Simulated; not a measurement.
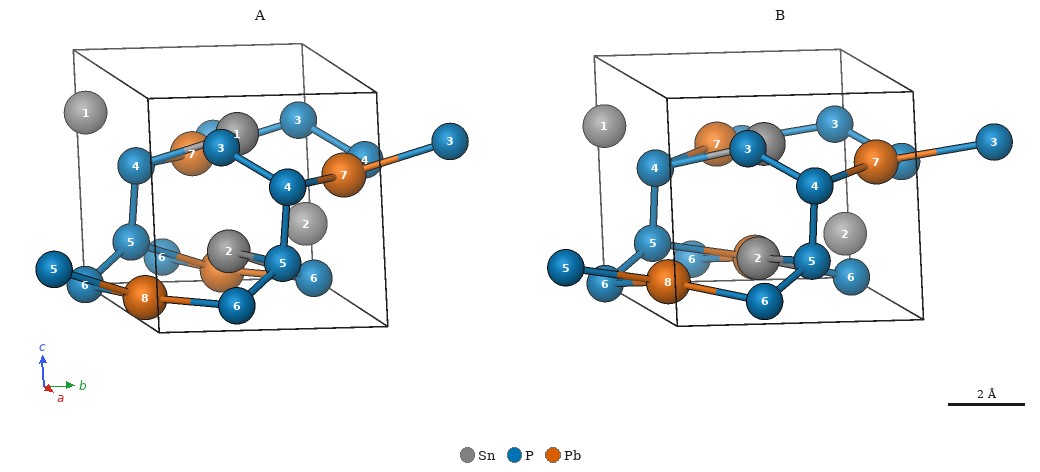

Two geometries of a crystal of SnP$_{2}$Pb (built on the VO2F-9 type type), drawn at one scale. One is the start of a relaxation, the other its converged end. The picture is a ball-and-stick view of the conventional cell (2 times the calculation's cell), seen slightly off an axis. Lengths and directions refer to the drawn axes.

All numbers below come from an electronic-structure code, DFT, r2SCAN+rVV10, plane waves, PAW. Settings: plane-wave cutoff 500 eV; k-point mesh 4 × 4 × 4; occupations fermi dirac; smearing width 0.03 eV; no spin polarisation; cell and atoms relaxed; force threshold 0.01 eV/Å; at most 120 steps.

Which of the two is the end point?

Answer. Structure B is the relaxed one. The largest moves relative to the cell, 0.33 Å, are those of Pb7 and Pb8. Pb7 goes roughly along [0 −1 3]. Largest moves by element: Pb 0.33 Å, Sn 0.25 Å, P 0.08 Å. Cell: a 9.944 → 9.692 Å (−2.5 %), b 6.207 → 6.684 Å (+7.7 %), c 6.271 → 6.096 Å (−2.8 %), β 103.9° → 102.3°. Volume +2.7 %. Among the contacts that change: P3–Pb7 3.016 → 3.218 Å, Sn1–P4 2.897 → 3.009 Å, P4–Pb7 3.102 → 3.175 Å, P3–P4 2.241 → 2.202 Å. Bond angles that change, for instance: P5–P4–Pb7 103.8° → 112.1°, P3–P4–Pb7 107.6° → 100.2°, Sn1–P4–P5 114.5° → 107.6°. The space group stays Cc (No. 9). Over 12 accepted moves (14 points after the start) the energy falls by 10.5 meV per atom. Largest force component: 0.15 eV/Å at the start, 0.0024 eV/Å at the end. The pressure goes from 0.97 to 0.01 GPa. The line search rejected the trial step at point 8 of the run. The SCF was repeated once at an unchanged geometry on a basis and grid sized afresh for the cell, which shifted the energy by 0.1 meV per atom at most. Cost: 3.8 min on 4 threads of Arm Neoverse V2, on a shared host, peak memory 1.2 GiB.
